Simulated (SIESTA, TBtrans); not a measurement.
**Green-function transport: 11 atomic layers of Ge(001) between CoSi2(001) leads (relaxed at zero bias, lead layers held)**

Aim: how much does the transmission of 11 atomic layers of Ge(001) between CoSi2(001) leads (relaxed at zero bias, lead layers held) hang on the level of theory, and what does each level cost? The current runs along the third cell vector; the first and last atoms are layers of the leads.

Program: SIESTA 5.4.2 and TBtrans 5.4.2. Level of theory: PBE, numerical atomic orbitals (DZP), PseudoDojo norm-conserving files converted to PSML; other levels are named step by step, in the first sound run; inputs show where later runs differ. Results are calculated unless marked as measured.

### Step 1. Set-up

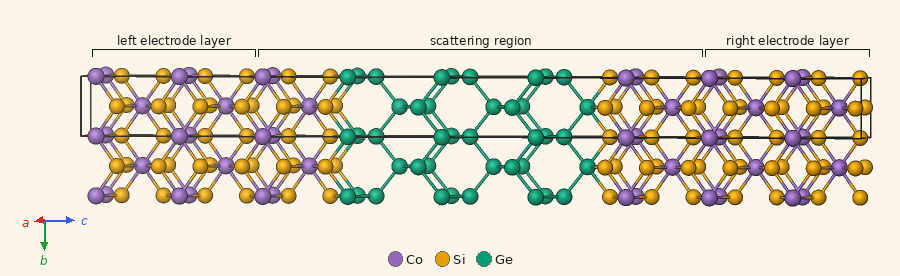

The cell as given, from the side, with the c axis across the page (cobalt purple, silicon orange, germanium teal). 1×2×1 cells are drawn. Some periodic images of atoms are drawn too.

The cell holds 49 atoms: 12 Co, 26 Si and 11 Ge. Its edges and angles: a = 3.818 Å, b = 3.818 Å, c = 50.510 Å, α = 90.0°, β = 90.0°, γ = 90.0°. Regions: left electrode layer, 12 atoms (4 Co and 8 Si); scattering region, 25 atoms (4 Co, 10 Si and 11 Ge); right electrode layer, 12 atoms (4 Co and 8 Si). The structure's axis is c.

### Step 2. Relaxation with the leads held

The cell was put together by a script, and a conductance hangs on how the channel binds, so the channel relaxes first, in a cell of fixed length. The input lists the atoms that are held; the electrode layers are among them, since they must match the electrode run.

File RELAX.fdf:

```
SystemLabel RELAX
NumberOfAtoms 49
NumberOfSpecies 3
%block ChemicalSpeciesLabel
  1 27 Co
  2 14 Si
  3 32 Ge
%endblock ChemicalSpeciesLabel
LatticeConstant 1.0 Ang
%block LatticeVectors
  3.818377 0.000000 0.000000
  0.000000 3.818377 0.000000
  0.000000 0.000000 50.510000
%endblock LatticeVectors
AtomicCoordinatesFormat Ang
%block AtomicCoordinatesAndAtomicSpecies
  0.000000 0.000000 0.675000 1
  1.909188 0.000000 2.025000 2
  0.000000 1.909188 2.025000 2
  1.909188 1.909188 3.375000 1
  1.909188 0.000000 4.725000 2
  0.000000 1.909188 4.725000 2
  0.000000 0.000000 6.075000 1
  1.909188 0.000000 7.425000 2
  0.000000 1.909188 7.425000 2
  1.909188 1.909188 8.775000 1
  1.909188 0.000000 10.125000 2
  0.000000 1.909188 10.125000 2
  0.000000 0.000000 11.475000 1
  1.909188 0.000000 12.825000 2
  0.000000 1.909188 12.825000 2
  1.909188 1.909188 14.175000 1
  1.909188 0.000000 15.525000 2
  0.000000 1.909188 15.525000 2
  0.000000 0.000000 16.975000 3
  1.909188 0.000000 18.496000 3
  1.909188 1.909188 20.017000 3
  0.000000 1.909188 21.538000 3
  0.000000 0.000000 23.059000 3
  1.909188 0.000000 24.580000 3
  1.909188 1.909188 26.101000 3
  0.000000 1.909188 27.622000 3
  0.000000 0.000000 29.143000 3
  1.909188 0.000000 30.664000 3
  1.909188 1.909188 32.185000 3
  1.909188 0.000000 33.635000 2
  0.000000 1.909188 33.635000 2
  0.000000 0.000000 34.985000 1
  1.909188 0.000000 36.335000 2
  0.000000 1.909188 36.335000 2
  1.909188 1.909188 37.685000 1
  1.909188 0.000000 39.035000 2
  0.000000 1.909188 39.035000 2
  0.000000 0.000000 40.385000 1
  1.909188 0.000000 41.735000 2
  0.000000 1.909188 41.735000 2
  1.909188 1.909188 43.085000 1
  1.909188 0.000000 44.435000 2
  0.000000 1.909188 44.435000 2
  0.000000 0.000000 45.785000 1
  1.909188 0.000000 47.135000 2
  0.000000 1.909188 47.135000 2
  1.909188 1.909188 48.485000 1
  1.909188 0.000000 49.835000 2
  0.000000 1.909188 49.835000 2
%endblock AtomicCoordinatesAndAtomicSpecies
XC.Functional GGA
XC.Authors PBE
PAO.BasisSize DZP
PAO.EnergyShift 0.01 Ry
PAO.SplitNorm 0.15
Mesh.Cutoff 200 Ry
ElectronicTemperature 1200 K
Spin non-polarized
MaxSCFIterations 100
SCF.MustConverge false
SCF.DM.Tolerance 0.001
SCF.H.Tolerance 0.01 eV
SCF.Mixer.Method Pulay
SCF.Mixer.Weight 0.1
SCF.Mixer.History 8
WriteMullikenPop 1
%block kgrid.MonkhorstPack
  3 0 0 0.0
  0 3 0 0.0
  0 0 1 0.0
%endblock kgrid.MonkhorstPack
MD.TypeOfRun Broyden
MD.Steps 14
MD.MaxForceTol 0.1 eV/Ang
MD.MaxDispl 0.15 Ang
Geometry.Must.Converge false
WriteForces true
WriteMDXmol true
%block Geometry.Constraints
  atom [1 -- 12]
  atom [38 -- 49]
%endblock Geometry.Constraints
```

On the command line:

```sh
$ OMP_NUM_THREADS=1 mpirun -n 8 siesta RELAX.fdf > relax.out
```

Output:

```text
[set-up: chosen lines alone; mixer, timer, moment and ruler lines and repeats of a warning are left out throughout]
                           *  WELCOME TO SIESTA  *
reinit: Reading from file RELAX.fdf
reinit: System Label: RELAX
Semicore shell(s) with  8 electrons included in the valence for Co
Semicore shell(s) with 10 electrons included in the valence for Ge
%block PAO.Basis                 # Define Basis set
# WARNING: This information might be incomplete!
Co                    5                    # Species label, number of l-shells
 n=3   0   1                         # n, l, Nzeta
   2.290
   1.000
 n=4   0   2                         # n, l, Nzeta
   6.393      4.640
   1.000      1.000
 n=3   1   1                         # n, l, Nzeta
   2.537
   1.000
 n=4   1   1                         # n, l, Nzeta
   6.393
   1.000
 n=3   2   2                         # n, l, Nzeta
   3.921      2.439
   1.000      1.000
Si                    2                    # Species label, number of l-shells
 n=3   0   2                         # n, l, Nzeta
   5.392      3.847
   1.000      1.000
 n=3   1   2 P   1                   # n, l, Nzeta, Polarization, NzetaPol
   6.844      4.952
   1.000      1.000
Ge                    4                    # Species label, number of l-shells
 n=4   0   2                         # n, l, Nzeta
   5.264      3.748
   1.000      1.000
 n=4   1   2                         # n, l, Nzeta
   6.996      5.083
   1.000      1.000
 n=3   2   1                         # n, l, Nzeta
   2.782
   1.000
 n=4   2   1                         # n, l, Nzeta
   6.996
   1.000
%endblock PAO.Basis
siesta: System type = bulk
initatomlists: Number of atoms, orbitals, and projectors:     49   764   882
redata: Spin configuration                          = none
redata: Mesh Cutoff                                 =   200.0000 Ry
redata: Max. number of SCF Iter                     =      100
Total number of electrons:   462.000000
siesta: k-grid: Number of k-points = 5
  [ 1 -- 12 ]
  [ 38 -- 49 ]
                        Begin Broyden opt. move =      0
Attempting to read DM from file... Failed...
InitMesh: MESH = 36 x 36 x 432 = 559872
InitMesh: Mesh cutoff (required, used) =   200.000   202.169 Ry
[...]
iscf     Eharris(eV)        E_KS(eV)     FreeEng(eV)     dDmax    Ef(eV) dHmax(eV)
   scf:    1   -78835.691379   -79454.342828   -79455.634492  1.643824 -3.515951 43.284611
   scf:    2   -71431.403689   -76993.376505   -76993.761860  0.553055 -4.224658413.918962
   scf:    3   -80412.227557   -79561.065399   -79561.657823  0.165076 -4.266166 84.072529
   scf:    4   -79601.120914   -79638.587601   -79639.200855  0.178840 -4.230214 51.514085
   scf:    5   -79618.087386   -79670.204601   -79670.811681  0.128126 -4.327928 27.533684
   scf:    6   -79629.949910   -79662.991595   -79663.590599  0.117894 -4.321642 36.374295
   scf:    7   -79677.632497   -79680.841808   -79681.427555  0.104265 -4.317893  7.543484
   scf:    8   -79682.065008   -79682.067715   -79682.651595  0.026344 -4.336211  3.214192
   scf:    9   -79682.134155   -79682.181104   -79682.766990  0.010856 -4.338633  2.424930
   scf:   10   -79682.476983   -79682.382772   -79682.974773  0.013459 -4.343780  1.563674
   scf:   11   -79682.726708   -79682.572884   -79683.171446  0.020501 -4.348538  1.106728
   scf:   12   -79683.026202   -79682.817799   -79683.428001  0.036378 -4.354753  0.594308
[... 165 or more further cycles, with the geometry moves between them ...]
   scf:    7   -79684.162527   -79684.186387   -79684.677753  0.010328 -4.271436  3.181955
   scf:    8   -79684.292130   -79684.254446   -79684.749741  0.003775 -4.272322  2.847036
   scf:    9   -79684.262039   -79684.258338   -79684.754181  0.000422 -4.272712  2.782571
   scf:   10   -79684.354557   -79684.319912   -79684.821444  0.004391 -4.278227  1.439325
   scf:   11   -79684.322367   -79684.345917   -79684.847427  0.001717 -4.282627  0.424506
   scf:   12   -79684.347360   -79684.348549   -79684.850852  0.001304 -4.281862  0.058395
   scf:   13   -79684.348355   -79684.348477   -79684.850898  0.000267 -4.281930  0.039240
   scf:   14   -79684.348384   -79684.348450   -79684.850897  0.000073 -4.281915  0.053336
   scf:   15   -79684.348465   -79684.348467   -79684.850919  0.000133 -4.281890  0.042400
   scf:   16   -79684.348420   -79684.348449   -79684.850950  0.000580 -4.281861  0.019038
   scf:   17   -79684.348306   -79684.348382   -79684.850971  0.000599 -4.281796  0.012617
   scf:   18   -79684.348309   -79684.348346   -79684.850976  0.000375 -4.281772  0.006310
SCF Convergence by DM+H criterion
max |DM_out - DM_in|         :     0.0003747146
max |H_out - H_in|      (eV) :     0.0063103633
SCF cycle converged after 18 iterations
[...]
siesta: E_KS(eV) =           -79684.3483
[...]
Max    0.072619    constrained
[...]
outcoor: Relaxed atomic coordinates (Ang):
[...]
siesta: Final energy (eV):
siesta:  Band Struct. =  -12295.045442
siesta:       Kinetic =   43423.617204
siesta:       Hartree =   28453.316913
siesta:         Edftu =       0.000000
siesta:       Eso     =       0.000000
siesta:    Ext. field =       0.000000
siesta:         Exch. =  -15917.780018
siesta:         Corr. =    -916.679690
siesta:     Bulk bias =       0.000000
siesta:   Exch.-corr. =  -16834.459708
siesta:  Ion-electron = -100184.456976
siesta:       Ion-ion =  -34542.365779
siesta:       Ekinion =       0.000000
siesta: D3 dispersion =       0.000000
siesta:         Total =  -79684.348346
siesta:         Fermi =      -4.281772
[...]
WARNING: BASIS_ENTHALPY and BASIS_HARRIS_ENTHALPY files are deprecated. They will be removed in future releases.
[...]
Job completed
Job completed
```

It took 11 min on 8 MPI ranks of Arm Neoverse V1, shared host; peak memory 2.1 GiB.

Step by step:

```csv
step,energy less that of the first step (eV)
1,0.0000
2,-0.4685
3,-1.0003
4,-1.0969
5,-1.2632
6,-1.3171
7,-1.4100
8,-1.4191
9,-1.4309
```

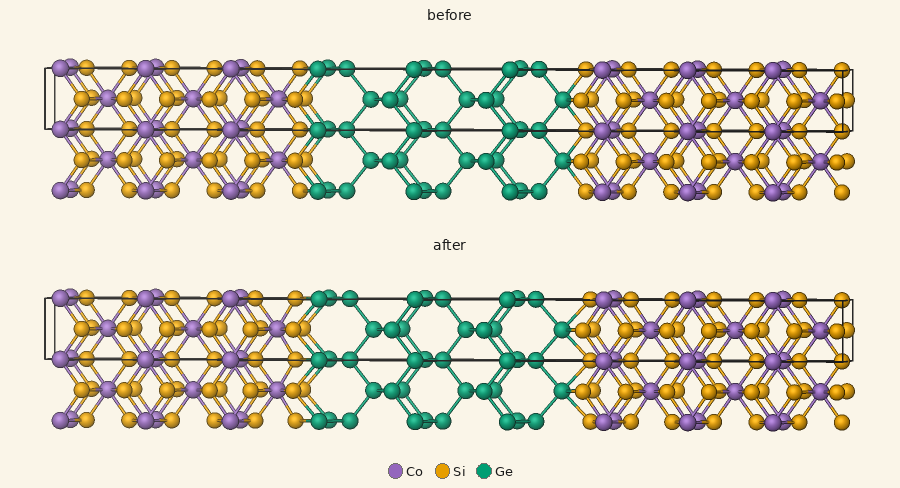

The structure before and after the relaxation, drawn at the same scale.

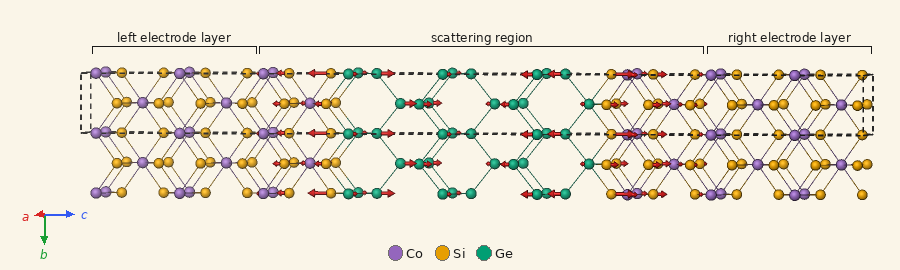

Displacements in the relaxation, exaggerated; the longest in the cell stands for 0.28 Å. 1×2×1 cells are drawn. Some periodic images of atoms are drawn too.

The atoms that moved most (Å):

```csv
atom,dx,dy,dz,length
Si30,0.000,0.000,0.285,0.285
Si17,0.000,0.000,-0.277,0.277
Ge28,0.000,0.000,-0.201,0.201
Ge20,0.000,0.000,0.200,0.200
Ge27,0.000,0.000,-0.175,0.175
Ge21,0.000,0.000,0.175,0.175
Si33,0.000,0.000,0.144,0.144
Ge26,0.000,0.000,-0.131,0.131
```

Numbers from this step:

| Item | Value |
| --- | --- |
| free energy | -79684.8510 eV |
| Fermi energy | -4.282 eV |
| orbitals | 764 |
| largest force component on a free atom | 0.07262 eV/Å |
| geometry steps | 10 |

The path lists 9 of the run's 10 geometries; the energy of the last one is missing from the table. From the first geometry to the last the energy changes by -1.44 eV.

### Step 3. The electrode

This step: PBE, numerical atomic orbitals (DZP), PseudoDojo norm-conserving files converted to PSML; periodic bulk run (SIESTA 5.4.2).

System of this step: principal layer of the lead. The cell holds 12 atoms: 4 Co and 8 Si. Its edges and angles: a = 3.818 Å, b = 3.818 Å, c = 10.800 Å, α = 90.0°, β = 90.0°, γ = 90.0°. The structure's axis is c.

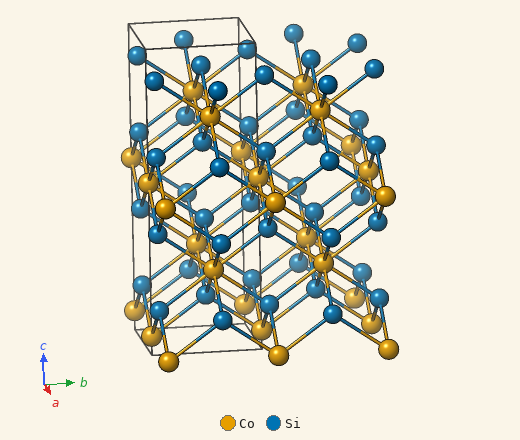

The cell of this step (cobalt orange, silicon blue). 2×2×1 cells are drawn. Some periodic images of atoms are drawn too.

First the electrode alone: a periodic run of one principal layer, saved for the self-energies. Its Fermi level is the reference for all that follows.

File ELEC.fdf:

```
SystemLabel ELEC
NumberOfAtoms 12
NumberOfSpecies 3
%block ChemicalSpeciesLabel
  1 27 Co
  2 14 Si
  3 32 Ge
%endblock ChemicalSpeciesLabel
LatticeConstant 1.0 Ang
%block LatticeVectors
  3.818377 0.000000 0.000000
  0.000000 3.818377 0.000000
  0.000000 0.000000 10.800000
%endblock LatticeVectors
AtomicCoordinatesFormat Ang
%block AtomicCoordinatesAndAtomicSpecies
  0.000000 0.000000 0.675000 1
  1.909188 0.000000 2.025000 2
  0.000000 1.909188 2.025000 2
  1.909188 1.909188 3.375000 1
  1.909188 0.000000 4.725000 2
  0.000000 1.909188 4.725000 2
  0.000000 0.000000 6.075000 1
  1.909188 0.000000 7.425000 2
  0.000000 1.909188 7.425000 2
  1.909188 1.909188 8.775000 1
  1.909188 0.000000 10.125000 2
  0.000000 1.909188 10.125000 2
%endblock AtomicCoordinatesAndAtomicSpecies
XC.Functional GGA
XC.Authors PBE
PAO.BasisSize DZP
PAO.EnergyShift 0.01 Ry
PAO.SplitNorm 0.15
Mesh.Cutoff 300 Ry
ElectronicTemperature 300 K
Spin non-polarized
MaxSCFIterations 200
SCF.MustConverge true
SCF.DM.Tolerance 0.0001
SCF.H.Tolerance 0.001 eV
SCF.Mixer.Method Pulay
SCF.Mixer.Weight 0.05
SCF.Mixer.History 10
WriteMullikenPop 1
%block kgrid.MonkhorstPack
  6 0 0 0.0
  0 6 0 0.0
  0 0 10 0.0
%endblock kgrid.MonkhorstPack
Diag.ParallelOverK true
TS.HS.Save true
TS.DE.Save true
```

On the command line:

```sh
$ OMP_NUM_THREADS=1 mpirun -n 8 siesta ELEC.fdf > periodic.lead.out
```

Output:

```text
[set-up: chosen lines alone; mixer, timer, moment and ruler lines and repeats of a warning are left out throughout]
                           *  WELCOME TO SIESTA  *
reinit: Reading from file ELEC.fdf
reinit: System Label: ELEC
Semicore shell(s) with  8 electrons included in the valence for Co
Semicore shell(s) with 10 electrons included in the valence for Ge
%block PAO.Basis                 # Define Basis set
# WARNING: This information might be incomplete!
Co                    5                    # Species label, number of l-shells
 n=3   0   1                         # n, l, Nzeta
   2.290
   1.000
 n=4   0   2                         # n, l, Nzeta
   6.393      4.640
   1.000      1.000
 n=3   1   1                         # n, l, Nzeta
   2.537
   1.000
 n=4   1   1                         # n, l, Nzeta
   6.393
   1.000
 n=3   2   2                         # n, l, Nzeta
   3.921      2.439
   1.000      1.000
Si                    2                    # Species label, number of l-shells
 n=3   0   2                         # n, l, Nzeta
   5.392      3.847
   1.000      1.000
 n=3   1   2 P   1                   # n, l, Nzeta, Polarization, NzetaPol
   6.844      4.952
   1.000      1.000
Ge                    4                    # Species label, number of l-shells
 n=4   0   2                         # n, l, Nzeta
   5.264      3.748
   1.000      1.000
 n=4   1   2                         # n, l, Nzeta
   6.996      5.083
   1.000      1.000
 n=3   2   1                         # n, l, Nzeta
   2.782
   1.000
 n=4   2   1                         # n, l, Nzeta
   6.996
   1.000
%endblock PAO.Basis
siesta: System type = bulk
initatomlists: Number of atoms, orbitals, and projectors:     12   180   216
redata: Spin configuration                          = none
redata: Mesh Cutoff                                 =   300.0000 Ry
redata: Max. number of SCF Iter                     =      200
Total number of electrons:   100.000000
siesta: k-grid: Number of k-points = 204
Attempting to read DM from file... Failed...
InitMesh: MESH = 40 x 40 x 120 = 192000
InitMesh: Mesh cutoff (required, used) =   300.000   303.294 Ry
[...]
iscf     Eharris(eV)        E_KS(eV)     FreeEng(eV)     dDmax    Ef(eV) dHmax(eV)
   scf:    1   -17337.696139   -17514.183386   -17514.199638  1.616699 -3.500146 27.262870
   scf:    2   -17588.814300   -17556.386877   -17556.396606  0.120697 -4.031516 16.271260
   scf:    3   -17582.157859   -17578.273047   -17578.280207  0.138075 -4.720386  1.188243
   scf:    4   -17575.956640   -17577.640749   -17577.646735  0.072906 -4.859478  2.788748
   scf:    5   -17578.757928   -17578.605517   -17578.612808  0.067756 -4.715268  0.025849
   scf:    6   -17578.592844   -17578.600794   -17578.608200  0.001456 -4.706260  0.224586
   scf:    7   -17578.601970   -17578.605176   -17578.612412  0.003162 -4.719783  0.080013
   scf:    8   -17578.605386   -17578.605283   -17578.612524  0.000053 -4.719427  0.072191
   scf:    9   -17578.605794   -17578.605732   -17578.613014  0.000480 -4.716278  0.003783
mix: Pulay -- inversion failed, > SVD [rank/size] 4 / 8
   scf:   10   -17578.605729   -17578.605731   -17578.613016  0.000027 -4.716100  0.000216
SCF Convergence by DM+H criterion
max |DM_out - DM_in|         :     0.0000272362
max |H_out - H_in|      (eV) :     0.0002156837
SCF cycle converged after 10 iterations
[...]
siesta: E_KS(eV) =           -17578.6057
[...]
Max    0.000006    constrained
[...]
siesta: Final energy (eV):
siesta:  Band Struct. =   -2894.602774
siesta:       Kinetic =    7741.934275
siesta:       Hartree =    6488.259039
siesta:         Edftu =       0.000000
siesta:       Eso     =       0.000000
siesta:    Ext. field =       0.000000
siesta:         Exch. =   -3214.544565
siesta:         Corr. =    -186.559259
siesta:     Bulk bias =       0.000000
siesta:   Exch.-corr. =   -3401.103824
siesta:  Ion-electron =  -20954.285507
siesta:       Ion-ion =   -7453.409713
siesta:       Ekinion =       0.000000
siesta: D3 dispersion =       0.000000
siesta:         Total =  -17578.605731
siesta:         Fermi =      -4.716100
[...]
WARNING: BASIS_ENTHALPY and BASIS_HARRIS_ENTHALPY files are deprecated. They will be removed in future releases.
[...]
Mulliken Atomic Populations:
Atom #   charge [q] valence [e]  Species
     1     0.385377   16.614623  Co
     2    -0.192689    4.192689  Si
     3    -0.192689    4.192689  Si
     4     0.385377   16.614623  Co
     5    -0.192689    4.192689  Si
     6    -0.192689    4.192689  Si
     7     0.385377   16.614623  Co
     8    -0.192689    4.192689  Si
     9    -0.192689    4.192689  Si
    10     0.385377   16.614623  Co
    11    -0.192689    4.192689  Si
    12    -0.192689    4.192689  Si
--------------------
 Total    -0.000000
[...]
Job completed
Job completed
```

It took 17 s on 8 MPI ranks; peak memory 1.7 GiB.

Numbers from this step:

```yaml
free_energy: -17578.6130 eV
fermi_energy: -4.716 eV
orbitals: 180
largest_coupling_past_the_next_principal_layer: 0 eV
```

SIESTA lists orbital radii in bohr. The longest on the lead's atoms, 6.84 bohr, is 3.62 Å, so two such orbitals overlap up to 7.24 Å; the nearest atoms of layers two apart are 12.30 Å apart. The projectors of the pseudopotentials let the Hamiltonian reach a little farther than the overlap.

A principal layer may touch only the next one. The stored Hamiltonian has no element past the next layer.

[end of part 1 of 3]

[Logs are printed without paths, hosts, clocks, repeated set-up lines and the standing remarks that a program may print on its own settings, such as how far it seeks lower states.]

[Hosts, paths, dates, database ids (printed as entryN), source tags and the programs' standing remarks are cut or masked in the printed files.]

[The hand estimate by Mott's formula is printed only where it lies within 25 % of the full integral.]
